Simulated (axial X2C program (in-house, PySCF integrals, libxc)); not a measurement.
## Relativistic diatomic calculation, with input and output: AtNb⁻

System: AtNb⁻, single determinant with Ω = 5/2.
Method: PBE0, two-component X2C with atomic mean-field Coulomb and Gaunt terms, At dyall-av2z, Nb dyall-av2z (cores contracted) (axial X2C program (in-house, PySCF integrals, libxc)).

## Input
```
{"zs": [85, 41], "q": -1, "bas": ["dyall-av2z", "dyall-av2z"], "levels": ["PBE0", "HF", "TPSSh", "BLYP"], "cc": false, "r0": 2.94, "npts": 10, "nst": 2, "ntry": 6}
```

The line is the task of a batch: nuclear charges, charge, bases, the levels to run, a first guess of the distance and further settings. This report covers PBE0 with spin-orbit coupling. The log is that of the reference distance 2.975 Å.

Hardware: 1 thread of Arm Neoverse N1, 98 GiB of memory available, shared host.

The run was one of a batch that the task file lists, launched with:
```bash
python <driver script> task.json out
```

## Log
```
two-component X2C + atomic mean field  PBE0
basis functions 232  fitting functions 1370  grid points 5808
iter        total energy     max residual
   1     -26702.218619846     3.16e+00
   2     -26702.403739764     2.98e-03
   3     -26702.403799858     1.85e-03
   4     -26702.403876261     3.51e-04
   5     -26702.403876730     8.64e-05
   6     -26702.403877450     2.00e-05
   7     -26702.403877516     1.54e-05
   8     -26702.403877557     8.89e-06
   9     -26702.403877569     5.44e-06
  10     -26702.403877571     1.44e-06
  11     -26702.403877572     3.45e-07
converged
one-electron -37737.88306512  Coulomb 10981.25441007  exact exchange -133.18802034  xc functional -407.76673467  nuclear repulsion 619.89330422  atomic mean-field constant -24.71377174
```

## The points of the curve

```csv
R (Å),E (hartree),"dipole (D; origin at the first atom, positive when the second is positive)",highest filled (eV),lowest empty (eV)
2.707,−26702.397615,−7.90,0.17,1.94
2.796,−26702.401590,−7.91,0.07,1.94
2.886,−26702.403477,−7.89,0.01,1.93
2.975,−26702.403878,−7.83,−0.05,1.93
3.079,−26702.403054,−7.74,−0.13,1.92
3.183,−26702.401309,−7.61,−0.22,1.90
3.317,−26702.398287,−7.41,−0.33,1.88
3.481,−26702.394038,−7.12,−0.47,1.85
```

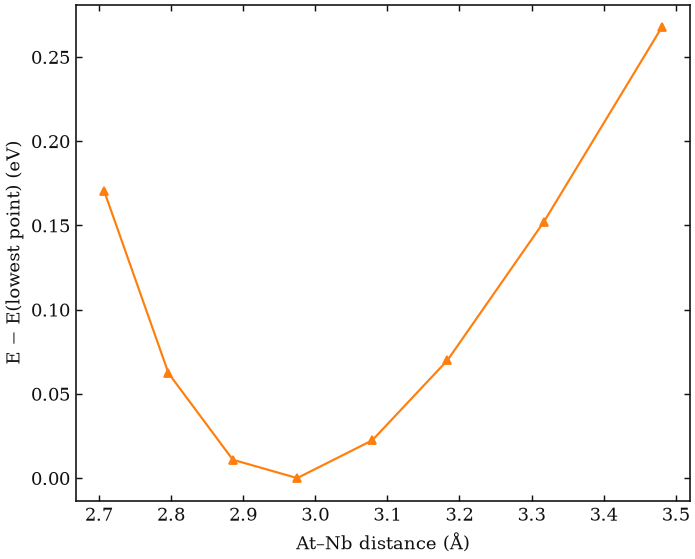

Fig. 1: Energy at 8 bond lengths, for one set of occupations held fixed; the line joins the points. A polynomial of degree 6 through 8 points gives rₑ = 2.960 Å, ωₑ = 126.0 cm⁻¹, ωₑxₑ = 0.44 cm⁻¹ and Bₑ = 0.02988 cm⁻¹. The minimum lies 1.33 eV below At⁻ + Nb, each computed as one determinant at the same level.

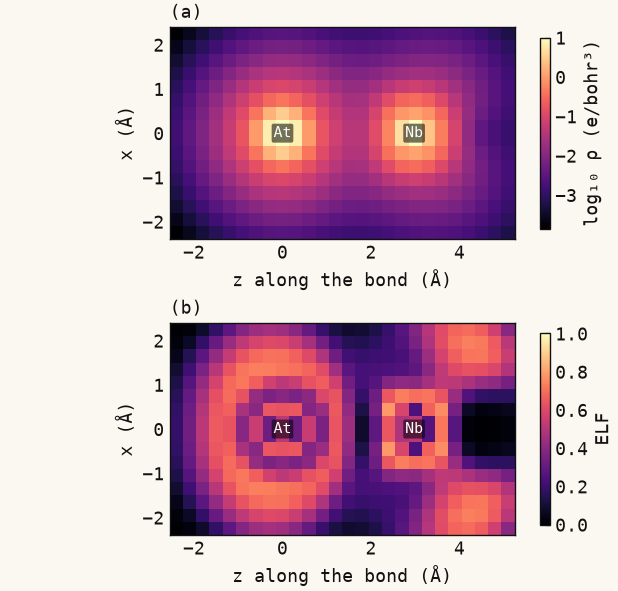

Fig. 2: (a) electron density on a logarithmic scale; (b) electron localisation function, in a plane that holds the axis, at 2.98 Å, on points 0.3 Å apart (one half computed, the other mirrored); the structure near the nuclei is finer than these points.

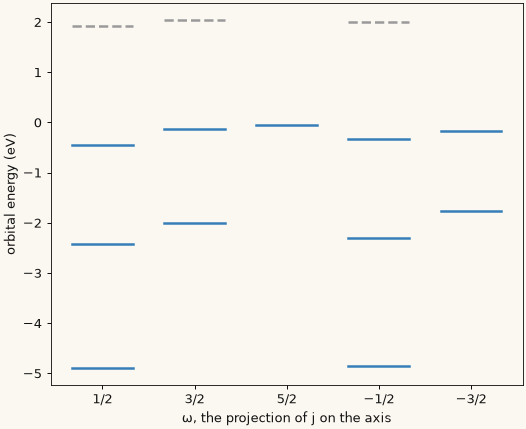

Fig. 3: Orbital energies near the frontier at 2.98 Å, filled (solid) and empty (dashed). The highest filled spinor (5/2; 100 % Nb d) lies at −0.05 eV, the lowest empty one (1/2; 77 % Nb p, 13 % Nb s) at 1.93 eV.

## Results in brief

| quantity | value |
| --- | --- |
| outcome | converged; a filled level lies above zero |
| bond length rₑ | 2.960 Å |
| ωₑ | 126.0 cm⁻¹ |
| energy at the minimum | −26702.40389 hartree |
| depth below the fragments | 1.33 eV |
| wall time | 26 s |

## Notes

The highest filled level (PBE0, up to 0.17 eV) lies above zero. That is common for anions, where the functional's self-interaction leaves the outer electrons unbound; only the finite basis holds them, so such levels depend on it. Limits: 8 of the 10 points asked for were kept.
